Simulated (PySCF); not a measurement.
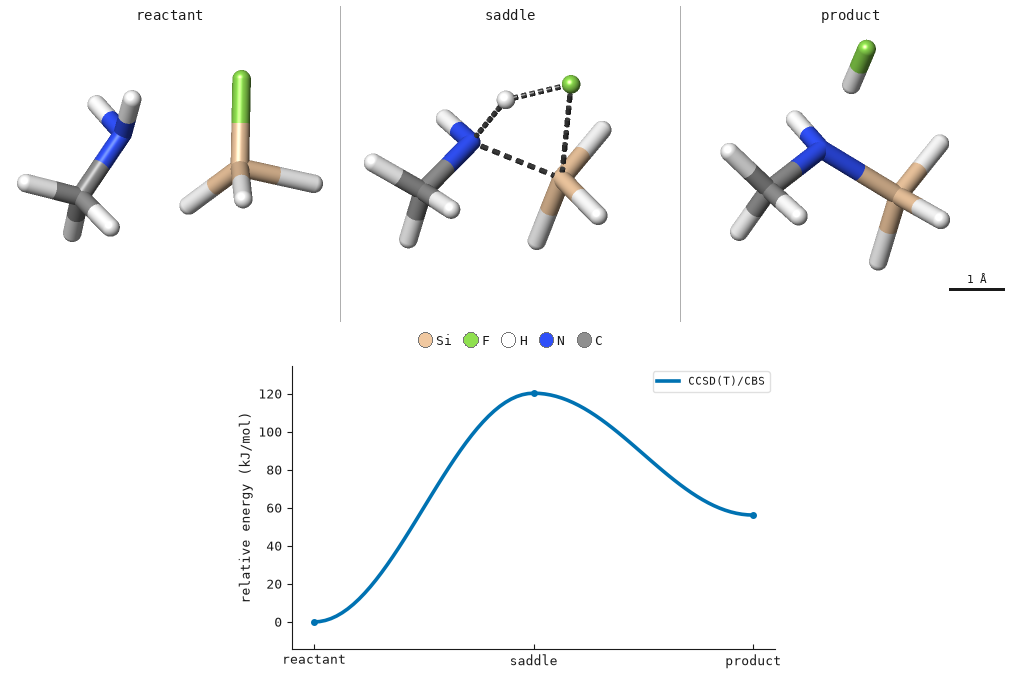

A reaction step of CH$_{8}$FNSi, with its energy diagram. Style: stick. Shown at a tilt. Dashed sticks mark bonds that form or break.

Stationary points at PBE0-D4/def2-TZVP, single-point energies with CCSD(T)/CBS (def2-TZVPP where no basis is named; PySCF 2.14.0). The energies are electronic, without zero-point or thermal terms, and both ends are the minima reached downhill from the saddle, with any fragments still in contact. CCSD(T)/CBS stands for a frozen-core estimate: MP2 correlation extrapolated from def2-TZVPP and def2-QZVPP, CCSD(T) minus MP2 from the smaller set.

> What happens, and what does it cost?

Counted by bonded pieces, the reactant holds CH₅N + SiH₃F and the product holds CH₇NSi + HF. From the reactant over the saddle to the product, bonds form: N–Si (2.41 → 1.85 → 1.75 Å), F–H (2.70 → 1.25 → 0.96 Å). Bonds break: F–Si (1.62 → 2.19 → 3.57 Å), H–N (1.01 → 1.17 → 1.66 Å). The saddle has one imaginary mode, 577i cm⁻¹. With CCSD(T)/CBS the barrier is 120.3 kJ/mol from the reactant and 64.1 kJ/mol from the product, and the product lies 56.2 kJ/mol above the reactant.

Cost: 3 of the runs behind this (PBE0-D4/def2-TZVP vibrational analysis; inputs of 12 atoms) took 7.3 to 7.5 min of wall time each, on 4 threads of Arm Neoverse V1. The hosts were shared, so the times are rough.
